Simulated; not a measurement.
# Be: a trial structure relaxed, part 2 of 3

Where does this trial cell of Be go when cell and atoms are let free?

DFT PBE, scalar-relativistic, plane waves, PAW. Earlier steps stand in the parts before.

**3. Rough relaxation on the coarse mesh**

Input file input.yaml:

```yaml
crystal:
  lattice:
    - [2.853945, 0.0, 0.0]
    - [-1.426973, 2.471589, 0.0]
    - [0.0, 0.0, 14.0]
  atoms:
    - { symbol: Be, position: [0.33333333, 0.66666667, 0.5] }
    - { symbol: Be, position: [0.66666667, 0.33333333, 0.5] }
  periodic: [true, true, false]
basis:
  ecutwfc: 420
kpoints:
  mp_grid: { grid: [6, 6, 1] }
hamiltonian:
  xc: pbe
scf:
  occupations: { method: gaussian, width: 0.1 }
  lower_state_search: "off"
output:
  forces: true
  stress: true
  eigenvalues: true
relax:
  adjacent_minimum: "off"
  f_tol: 0.04
  max_steps: 70
  cell: { stress_2d_tol: 0.16 }
```

Command:

```sh
dft run input.yaml --threads 1 --pin off --max-ram 2560MiB --backend cpu --events-out ev --progress --plain --runs-dir out
```

Log:

```text
Warning: crystal.periodic: the lattice vector that does not repeat stood 0.000° off the slab's normal, 14.000 Å along it as the deck builds it. The run solves the slab on a vector along the normal, 23.800 Å long, with every atom where it was (on the deck's vector they left 14.00 Å outside them, and the widest stretch free of ions among them is 0.00 Å). A fractional position that the run reports is one of the run's cell, which starts as this one, and not of the deck's: it goes into a deck with that cell's vectors. The slab on that cell runs as it stands in a deck that lists each atom with its symbol and moment, types crystal.periodic and leaves out crystal.checkpoint, crystal.saddle_side, crystal.structure_sha256, crystal.space_group, crystal.setting, crystal.reduce_to_primitive, crystal.supercell, crystal.defects and each atom's wyckoff. Where those keys changed the vectors of the plane, lay the indices of each lattice_plane and lattice_line anew on these rows. Along the normal they count this vector already. An outside_sphere can name other atoms there (type this run's as sites). In the order of the run's atom list the slab is: crystal.lattice: [[2.853945, 0.0, 0.0], [-1.426973, 2.471589, 0.0], [0.0, -0.0, 23.8]]; position: [0.33333333, 0.6666666699999999, 0.2941176470588235]; position: [0.6666666699999999, 0.3333333299999999, 0.2941176470588235];
Warning: RAYON_NUM_THREADS=1 ignored (pool sized by the plan → 1); use --threads N
crystal.periodic: the lattice vector that does not repeat stood 0.000° off the slab's normal, 14.000 Å along it as the deck builds it. The run solves the slab on a vector along the normal, 23.800 Å long, with every atom where it was (on the deck's vector they left 14.00 Å outside them, and the widest stretch free of ions among them is 0.00 Å). A fractional position that the run reports is one of the run's cell, which starts as this one, and not of the deck's: it goes into a deck with that cell's vectors. The slab on that cell runs as it stands in a deck that lists each atom with its symbol and moment, types crystal.periodic and leaves out crystal.checkpoint, crystal.saddle_side, crystal.structure_sha256, crystal.space_group, crystal.setting, crystal.reduce_to_primitive, crystal.supercell, crystal.defects and each atom's wyckoff. Where those keys changed the vectors of the plane, lay the indices of each lattice_plane and lattice_line anew on these rows. Along the normal they count this vector already. An outside_sphere can name other atoms there (type this run's as sites). In the order of the run's atom list the slab is: crystal.lattice: [[2.853945, 0.0, 0.0], [-1.426973, 2.471589, 0.0], [0.0, -0.0, 23.8]]; position: [0.33333333, 0.6666666699999999, 0.2941176470588235]; position: [0.6666666699999999, 0.3333333299999999, 0.2941176470588235];
Engine: dft, x86_64-unknown-linux-gnu
Pseudopotentials: kind: paw
Pseudopotential: Be, paw, valence charge 2, recommended cutoff 420 eV (normal), Be.paw
Functional definition: PBE
  parameter kappa = 0.804
  parameter beta = 0.06672455060314922
  exchange = pbe_x(kappa = kappa, mu = beta*pi^2/3)
  correlation = pbe_c(beta = beta)
Crystal: 2 atoms, lattice volume = 167.880 Å³
Basis set: ecut = 420 eV, 3295 PW (Γ), exchange–correlation on 40×40×320 points (8 copies of the dense FFT grid, shifted against one another)
Bands: 6, of which v1, the nominal top of the filled ones, is band 2 counted from 1 (1 counted from 0)
Symmetry: 24 space group operations
Space group: P6/mmm (ITA 191), of the structure as read, at distance tolerance 5.5e-5 Å
k-points: 7 of 36
Non-local potential: Be, projectors of the file, l = 0: 2, l = 1: 2, l = 2: 1
PAW form: soft (Blöchl's): semilocal exchange-correlation on the pseudo side does not see the compensation charge
PAW one-centre angular grid: Be, 110 points (default); XC on 64 Gauss nodes
Initial density: superposition of atomic densities (neutral atoms: chi_scale 0, normalization atom), corrected by the library's trained network
Initial wavefunctions: pseudopotential atomic-orbital guess
Functional: x = pbe(κ = 0.804, μ = 0.2195149727645171), c = pbe(β = 0.06672455060314922)
SCF iter   1: F=—  HF=-178.885476 eV  |F-HF|=—  |Δ(HF+E_count)|=         —  Δρ=2.23e-3  dr2=1.37e-2  ethr=1.77e-3  ⟨swp⟩=10.6  Hψ=698  notcnv=0
preconditioner: auto → LDOS  [insulator: Δε(μ)=0.226 eV  Ē_g=7.401 eV  σ=0.100 eV  W_gap=0.66  n_scr=10 (ndim 8)  ℏωp=5.7 eV  f_vac=0.779  D(μ)=1.76/eV (n_scr^D=10)  ε∞_Penn≈1.6  β→1.0]
SCF iter   2: F=—  HF=-178.887694 eV  |F-HF|=—  |Δ(HF+E_count)|=   2.22e-3  Δρ=1.06e-3  dr2=1.49e-3  ethr=3.43e-4  ⟨swp⟩=3.9  Hψ=150  notcnv=0
SCF iter   3: F=—  HF=-178.890419 eV  |F-HF|=—  |Δ(HF+E_count)|=   2.73e-3  Δρ=3.05e-4  dr2=7.61e-5  ethr=3.73e-5  ⟨swp⟩=3.0  Hψ=84  notcnv=0
SCF iter   4: F=—  HF=-178.890844 eV  |F-HF|=—  |Δ(HF+E_count)|=   4.24e-4  Δρ=6.41e-5  dr2=2.80e-6  ethr=1.90e-6  ⟨swp⟩=2.3  Hψ=73  notcnv=0
SCF iter   5: F=—  HF=-178.890862 eV  |F-HF|=—  |Δ(HF+E_count)|=   1.87e-5  Δρ=1.62e-5  dr2=2.45e-7  ethr=7.01e-8  ⟨swp⟩=2.9  Hψ=64  notcnv=0
iter 6 did not close the SCF: its close was put off until two iterations running show no level that it waits for move by more than its bar (scf_convergence_deferred on its scf_iter line)
SCF iter   6: F=-178.890864 eV  HF=-178.890864 eV  |F-HF|=3.03e-7  |Δ(HF+E_count)|=   1.20e-6  Δρ=4.41e-6  dr2=8.45e-9  ethr=2.50e-9  ⟨swp⟩=13.6  Hψ=377  notcnv=0
iter 7 did not close the SCF: its close was put off until two iterations running show no level that it waits for move by more than its bar (scf_convergence_deferred on its scf_iter line)
SCF iter   7: F=-178.890864 eV  HF=-178.890864 eV  |F-HF|=1.86e-8  |Δ(HF+E_count)|=   2.85e-7  Δρ=6.90e-7  dr2=3.82e-10  ethr=2.11e-10  ⟨swp⟩=4.0  Hψ=223  notcnv=0
SCF iter   8: F=-178.890864 eV  HF=-178.890864 eV  |F-HF|=1.39e-9  |Δ(HF+E_count)|=   1.73e-8  Δρ=7.75e-8  dr2=4.31e-12  ethr=9.55e-12  ⟨swp⟩=3.0  Hψ=191  notcnv=0
SCF 1 converged in 8 iterations: F = -178.890864 eV  dr2 = 4.31e-12
relax step   1: F+E_penalty+E_count = -178.89086392 eV  Δ(F+E_penalty+E_count) = +0.000e0 eV  max|allowed force component| = 6.939e-17 eV/Å  Δτ_max = 0.0000 Å  P = +24.565 N/m  Ω = 167.880 Å³  fix = [c, alpha, beta]  reactions: c +0.000 N/m  (8 SCF iters, dr2 threshold 1.00e-7 eV, accepted)
Crystal: 2 atoms, lattice volume = 184.647 Å³
Basis set: ecut = 420 eV, 3511 PW (Γ), exchange–correlation on 40×40×320 points (8 copies of the dense FFT grid, shifted against one another)
Initial density: handed on by an earlier stage of this run
Initial wavefunctions: those handed on with the density
iter 1 solved again at ethr=9.17e-4 eV; its pass at ethr=3.10e-3 eV (dr2=3.67e-2 eV) is discarded
SCF iter   1: F=—  HF=-179.796043 eV  |F-HF|=—  |Δ(HF+E_count)|=         —  Δρ=2.54e-3  dr2=3.47e-2  ethr=9.17e-4  ⟨swp⟩=1.7  Hψ=622  notcnv=0
preconditioner: auto → LDOS  [insulator: Δε(μ)=0.525 eV  Ē_g=6.968 eV  σ=0.100 eV  W_gap=0.77  n_scr=10 (ndim 8)  ℏωp=5.5 eV  f_vac=0.771  D(μ)=2.28/eV (n_scr^D=10)  ε∞_Penn≈1.6  β→1.0]
SCF iter   2: F=—  HF=-179.781480 eV  |F-HF|=—  |Δ(HF+E_count)|=   1.46e-2  Δρ=1.29e-3  dr2=3.82e-3  ethr=8.68e-4  ⟨swp⟩=2.7  Hψ=78  notcnv=0
SCF iter   3: F=—  HF=-179.785631 eV  |F-HF|=—  |Δ(HF+E_count)|=   4.15e-3  Δρ=2.79e-4  dr2=5.01e-4  ethr=9.55e-5  ⟨swp⟩=3.0  Hψ=76  notcnv=0
SCF iter   4: F=—  HF=-179.785710 eV  |F-HF|=—  |Δ(HF+E_count)|=   7.90e-5  Δρ=9.15e-5  dr2=1.84e-5  ethr=1.25e-5  ⟨swp⟩=2.6  Hψ=56  notcnv=0
SCF iter   5: F=—  HF=-179.785871 eV  |F-HF|=—  |Δ(HF+E_count)|=   1.62e-4  Δρ=1.53e-5  dr2=4.64e-7  ethr=4.59e-7  ⟨swp⟩=2.9  Hψ=67  notcnv=0
iter 6 did not close the SCF: its close was put off until two iterations running show no level that it waits for move by more than its bar (scf_convergence_deferred on its scf_iter line)
SCF iter   6: F=-179.785872 eV  HF=-179.785872 eV  |F-HF|=1.46e-7  |Δ(HF+E_count)|=   8.80e-7  Δρ=3.18e-6  dr2=1.03e-8  ethr=5.00e-9  ⟨swp⟩=11.3  Hψ=351  notcnv=0
iter 7 did not close the SCF: its close was put off until two iterations running show no level that it waits for move by more than its bar (scf_convergence_deferred on its scf_iter line)
SCF iter   7: F=-179.785872 eV  HF=-179.785872 eV  |F-HF|=8.75e-9  |Δ(HF+E_count)|=   1.40e-7  Δρ=3.91e-7  dr2=2.61e-10  ethr=2.56e-10  ⟨swp⟩=3.3  Hψ=207  notcnv=0
SCF iter   8: F=-179.785872 eV  HF=-179.785872 eV  |F-HF|=6.10e-10  |Δ(HF+E_count)|=   8.21e-9  Δρ=6.47e-8  dr2=9.38e-12  ethr=6.52e-12  ⟨swp⟩=1.6  Hψ=160  notcnv=0
SCF 2 converged in 8 iterations: F = -179.785872 eV  dr2 = 9.38e-12
relax step   2: F+E_penalty+E_count = -179.78587244 eV  Δ(F+E_penalty+E_count) = -8.950e-1 eV  max|allowed force component| = 1.503e-16 eV/Å  Δτ_max = 0.0000 Å  P = +16.989 N/m  Ω = 184.647 Å³  energy of the carried Pulay correction = -3.713e-4 eV  fix = [c, alpha, beta]  reactions: c +0.000 N/m  (8 SCF iters, dr2 threshold 2.00e-7 eV, accepted)
Crystal: 2 atoms, lattice volume = 202.212 Å³
Basis set: ecut = 420 eV, 3907 PW (Γ), exchange–correlation on 40×40×320 points (8 copies of the dense FFT grid, shifted against one another)
iter 1 solved again at ethr=8.46e-4 eV; its pass at ethr=3.10e-3 eV (dr2=3.39e-2 eV) is discarded
SCF iter   1: F=—  HF=-180.433036 eV  |F-HF|=—  |Δ(HF+E_count)|=         —  Δρ=2.37e-3  dr2=3.23e-2  ethr=8.46e-4  ⟨swp⟩=2.1  Hψ=622  notcnv=0
preconditioner: auto → LDOS  [insulator: Δε(μ)=0.368 eV  Ē_g=6.614 eV  σ=0.100 eV  W_gap=0.67  n_scr=10 (ndim 8)  ℏωp=5.2 eV  f_vac=0.769  D(μ)=1.71/eV (n_scr^D=8)  ε∞_Penn≈1.6  β→1.0]
SCF iter   2: F=—  HF=-180.414990 eV  |F-HF|=—  |Δ(HF+E_count)|=   1.80e-2  Δρ=1.00e-3  dr2=3.26e-3  ethr=8.07e-4  ⟨swp⟩=2.9  Hψ=85  notcnv=0
SCF iter   3: F=—  HF=-180.418571 eV  |F-HF|=—  |Δ(HF+E_count)|=   3.58e-3  Δρ=3.49e-4  dr2=8.41e-4  ethr=8.15e-5  ⟨swp⟩=3.0  Hψ=79  notcnv=0
SCF iter   4: F=—  HF=-180.418848 eV  |F-HF|=—  |Δ(HF+E_count)|=   2.77e-4  Δρ=1.01e-4  dr2=1.87e-5  ethr=2.10e-5  ⟨swp⟩=3.0  Hψ=72  notcnv=0
SCF iter   5: F=—  HF=-180.418990 eV  |F-HF|=—  |Δ(HF+E_count)|=   1.42e-4  Δρ=2.13e-5  dr2=1.50e-6  ethr=4.68e-7  ⟨swp⟩=3.0  Hψ=63  notcnv=0
iter 6 did not close the SCF: its close was put off until two iterations running show no level that it waits for move by more than its bar (scf_convergence_deferred on its scf_iter line)
SCF iter   6: F=-180.418994 eV  HF=-180.418994 eV  |F-HF|=2.48e-7  |Δ(HF+E_count)|=   3.58e-6  Δρ=2.87e-6  dr2=1.16e-8  ethr=5.00e-9  ⟨swp⟩=12.0  Hψ=357  notcnv=0
SCF iter   7: F=-180.418994 eV  HF=-180.418994 eV  |F-HF|=1.10e-8  |Δ(HF+E_count)|=   2.42e-7  Δρ=4.99e-7  dr2=8.45e-10  ethr=2.91e-10  ⟨swp⟩=3.3  Hψ=198  notcnv=0
SCF 3 converged in 7 iterations: F = -180.418994 eV  dr2 = 8.45e-10
relax step   3: F+E_penalty+E_count = -180.41899389 eV  Δ(F+E_penalty+E_count) = -6.331e-1 eV  max|allowed force component| = 5.551e-17 eV/Å  Δτ_max = 0.0000 Å  P = +10.804 N/m  Ω = 202.212 Å³  energy of the carried Pulay correction = -7.243e-4 eV  fix = [c, alpha, beta]  reactions: c +0.000 N/m  (7 SCF iters, dr2 threshold 2.00e-7 eV, accepted)
[... 11 lines left out ...]
relax step   4: F+E_penalty+E_count = -180.83806862 eV  Δ(F+E_penalty+E_count) = -4.191e-1 eV  max|allowed force component| = 1.850e-17 eV/Å  Δτ_max = 0.0000 Å  P = +6.919 N/m  Ω = 220.576 Å³  energy of the carried Pulay correction = -1.060e-3 eV  fix = [c, alpha, beta]  reactions: c +0.000 N/m  (6 SCF iters, dr2 threshold 2.00e-7 eV, accepted)
[... 11 lines left out ...]
relax step   5: F+E_penalty+E_count = -181.11055463 eV  Δ(F+E_penalty+E_count) = -2.725e-1 eV  max|allowed force component| = 3.469e-17 eV/Å  Δτ_max = 0.0000 Å  P = +3.712 N/m  Ω = 240.239 Å³  energy of the carried Pulay correction = -1.386e-3 eV  fix = [c, alpha, beta]  reactions: c +0.000 N/m  (6 SCF iters, dr2 threshold 2.00e-7 eV, accepted)
[... 11 lines left out ...]
relax step   6: F+E_penalty+E_count = -181.23245566 eV  Δ(F+E_penalty+E_count) = -1.219e-1 eV  max|allowed force component| = 4.192e-17 eV/Å  Δτ_max = 0.0000 Å  P = +1.108 N/m  Ω = 260.218 Å³  energy of the carried Pulay correction = -1.688e-3 eV  fix = [c, alpha, beta]  reactions: c +0.000 N/m  (6 SCF iters, dr2 threshold 2.00e-7 eV, accepted)
[... 11 lines left out ...]
relax step   7: F+E_penalty+E_count = -181.24747704 eV  Δ(F+E_penalty+E_count) = -1.502e-2 eV  max|allowed force component| = 1.388e-17 eV/Å  Δτ_max = 0.0000 Å  P = +0.227 N/m  Ω = 269.024 Å³  energy of the carried Pulay correction = -1.812e-3 eV  fix = [c, alpha, beta]  reactions: c +0.000 N/m  (6 SCF iters, dr2 threshold 2.00e-7 eV, accepted)
[... 10 lines left out ...]
relax step   8: F+E_penalty+E_count = -181.24818626 eV  Δ(F+E_penalty+E_count) = -7.092e-4 eV  max|allowed force component| = 1.034e-16 eV/Å  Δτ_max = 0.0000 Å  P = -0.006 N/m  Ω = 271.608 Å³  energy of the carried Pulay correction = -1.848e-3 eV  fix = [c, alpha, beta]  reactions: c -0.000 N/m  (5 SCF iters, dr2 threshold 1.29e-7 eV, accepted)
Basis set: ecut = 420 eV, 5227 PW (Γ), exchange–correlation on 50×50×320 points (8 copies of the dense FFT grid, shifted against one another)
Initial wavefunctions: pseudopotential atomic-orbital guess (no wavefunctions were taken with the density)
iter 1 solved again at ethr=5.94e-7 eV; its pass at ethr=3.10e-3 eV (dr2=2.38e-5 eV) is discarded
SCF iter   1: F=—  HF=-181.268915 eV  |F-HF|=—  |Δ(HF+E_count)|=         —  Δρ=2.32e-4  dr2=2.43e-5  ethr=5.94e-7  ⟨swp⟩=4.6  Hψ=793  notcnv=0
preconditioner: auto → LDOS  [insulator: Δε(μ)=0.286 eV  Ē_g=5.851 eV  σ=0.100 eV  W_gap=0.67  n_scr=10 (ndim 8)  ℏωp=4.5 eV  f_vac=0.752  D(μ)=3.43/eV (n_scr^D=10)  ε∞_Penn≈1.6  β→1.0]
SCF iter   2: F=—  HF=-181.269171 eV  |F-HF|=—  |Δ(HF+E_count)|=   2.56e-4  Δρ=2.48e-5  dr2=5.77e-7  ethr=5.94e-7  ⟨swp⟩=2.0  Hψ=57  notcnv=0
SCF iter   3: F=—  HF=-181.269177 eV  |F-HF|=—  |Δ(HF+E_count)|=   6.22e-6  Δρ=7.49e-6  dr2=1.07e-7  ethr=1.44e-8  ⟨swp⟩=2.6  Hψ=69  notcnv=0
SCF iter   4: F=—  HF=-181.269178 eV  |F-HF|=—  |Δ(HF+E_count)|=   8.42e-7  Δρ=1.20e-6  dr2=4.41e-9  ethr=2.67e-9  ⟨swp⟩=2.3  Hψ=57  notcnv=0
SCF iter   5: F=-181.269178 eV  HF=-181.269178 eV  |F-HF|=9.27e-9  |Δ(HF+E_count)|=   7.38e-8  Δρ=2.60e-7  dr2=9.15e-11  ethr=5.12e-12  ⟨swp⟩=8.3  Hψ=279  notcnv=0
SCF 9 converged in 5 iterations: F = -181.269178 eV  dr2 = 9.15e-11
relax step   9: F+E_penalty+E_count = -181.26917824 eV  Δ(F+E_penalty+E_count) = -2.099e-2 eV  max|allowed force component| = 1.031e-16 eV/Å  Δτ_max = 0.0000 Å  P = +0.158 N/m  Ω = 271.608 Å³  fix = [c, alpha, beta]  reactions: c +0.000 N/m  stress off target by 1.58e-1 N/m on what of the cell is left free  SCF on the basis re-selected at this cell (its energy is not comparable with the rows above)  (5 SCF iters)
basis re-selected at this cell: Δ(F+E_penalty+E_count) = -2.099e-2 eV, ΔP = +0.163 N/m vs the last step (what re-selecting the basis moved, of the pressure what is left beyond the Pulay correction that the steps carried, after the strain that the cell walked since its last selection, with what the two solves' SCF thresholds leave and, on support functions, any second-order correction that the steps lacked; it is no measure of the basis error at this ecutwfc). The dense FFT grid was sized anew with the basis: this SCF ran on 25×25×160 points, the steps before it on 20×20×160, so part of this shift can come from that change (see relax.cell in the input reference). This SCF's stress stands 1.58e-1 N/m from its target on what of the cell is left free (relax.cell.stress_2d_tol is 1.60e-1 N/m) and its largest allowed force component is 1.03e-16 eV/Å (relax.f_tol is 4.00e-2 eV/Å): within both
SCF converged after 5 iterations
Free energy (F): -181.269178 eV
Harris-Foulkes:  -181.269178 eV  (|F-HF|=9.27e-9)
Internal energy: -181.252024 eV  (E = F + TS)
E sigma→0 (E₀):  -181.260601 eV
Entropy (-TS):   -0.017154 eV (-8.577 meV/atom)
Fermi energy:    -4.637993 eV
--- Per-component energies (eV) ---
  E_band       = -28.556910
  E_kinetic    = 30.319870
  E_local      = -679.211449  (includes V_loc(G=0)·N_el)
  E_nonlocal   = 11.982039
  E_hartree    = 322.667401
  E_xc         = -33.686024
  E_vxc        = -33.846576  (∫ρ·V_xc dr)
  E_paw        = -119.374593  (= ΣΔE_a)
  E_vpaw       = -3.135528  (= ΣTr[D̂ρ^β])
  E_aug_tail   = -0.000001  (compensation charges beyond the density's cutoff)
  E_ewald      = 286.050734
  E_smearing   = -0.017154  (= −TS)
  E_closure    = 0.000000  (closes the sum)
  Σ components = -181.269178   (vs F -181.269178, Δ=0.00e0)
--- Forces (eV/Å), atoms counted from 1 ---
  atom   1  Be     0.00000000     0.00000000    -0.00000000
  atom   2  Be     0.00000000    -0.00000000     0.00000000
  max |Σ_I F_I| component: 2.78e-17 eV/Å
--- 2D stress c σ (N/m, compression-positive) ---
        0.157716       0.000000       0.000000
        0.000000       0.157716      -0.000000
        0.000000      -0.000000       0.000000
  P = ½ c Tr σ = 0.1577 N/m
--- Band table (eV; the first three rows and the last of 7) ---
  k-point 0: bands = ["-10.1175", "-5.2801", "-1.9058 (-1.9058°)", "-1.9058 (-1.9058°)", "-0.6744", "-0.1344"]
  k-point 1: bands = ["-9.8005", "-4.8954", "-3.1109", "-2.5408", "-0.2657", "0.2813"]
  k-point 2: bands = ["-8.8595", "-5.3022", "-3.7803", "-3.3890", "0.9577", "0.9945"]
  k-point 6: bands = ["-6.6132", "-6.6132", "-6.1292", "-1.3732", "-1.3732", "2.3332"]
  ° read free of the cell's end (the report's vacuum.weakly_bound_levels)
--- Relaxed structure (8 steps of the walk, 8 accepted, 1 SCFs on fresh bases) ---
  F+E_penalty+E_count = -181.26917824 eV   max|allowed force component| = 1.031e-16 eV/Å   (the final SCF, on the basis selected at the relaxed cell)
  cell:  # Å, volume = 271.6076 Å³
    - [3.630088060641191, 3.6718161428676185e-7, -1.386476540626055e-82]
    - [-1.8150443483092011, 3.1437482948990505, 5.61758517522839e-82]
    - [-1.1562295171902486e-81, 4.74186673046491e-81, 23.8]
  atoms:
    - { symbol: Be, position: [0.33333333333333315, 0.6666666666666665, 0.2941176470588235] }
    - { symbol: Be, position: [0.6666666666666665, 0.33333333333333315, 0.2941176470588235] }
```

Run time: 16 s. Hardware: 1 thread of Intel Xeon at 2.70GHz, shared host; peak memory 0.4 GiB.

Relaxation path:

```
step  energy from step 1 (eV/cell)  largest force component (eV/Å)  area (Å²)
   1                        0.0000                          0.0000      7.054
   2                       -0.8950                          0.0000      7.758
   3                       -1.5281                          0.0000      8.496
   4                       -1.9472                          0.0000      9.268
   5                       -2.2197                          0.0000     10.094
   6                       -2.3416                          0.0000     10.934
   7                       -2.3566                          0.0000     11.304
   8                       -2.3573                          0.0000     11.412
   9                       -2.3783                          0.0000     11.412
```

Step 1 is the start. The plane-wave basis is chosen anew at step 9, where the geometry repeats and the energy can jump. The program itself set the box along c to 23.8 Å, to cut off the images.

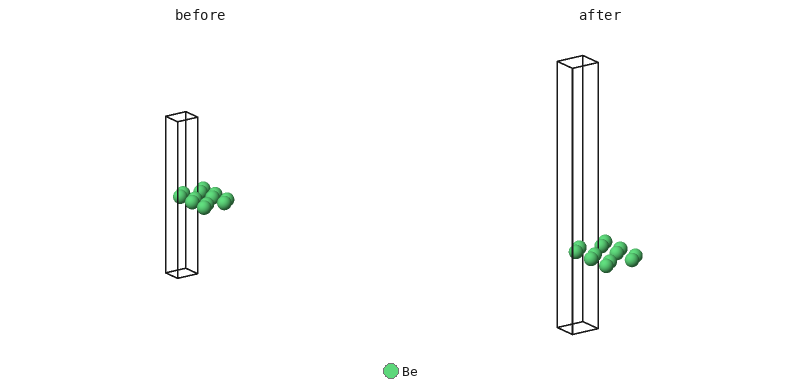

The sheet before (left) and after (right) the relaxation, at one scale.

```
                                                 before            after
                                 a (Å)            2.854            3.630
                                 b (Å)            2.854            3.630
                                 γ (°)            120.0            120.0
                        area (Å²/atom)             3.53             5.71
thickness between outermost nuclei (Å)             0.00             0.00
                 shortest distance (Å)            1.648            2.096
                           layer group  p6/mmm (No. 80)  p6/mmm (No. 80)
```

(Part 2 of 3 ends here.)
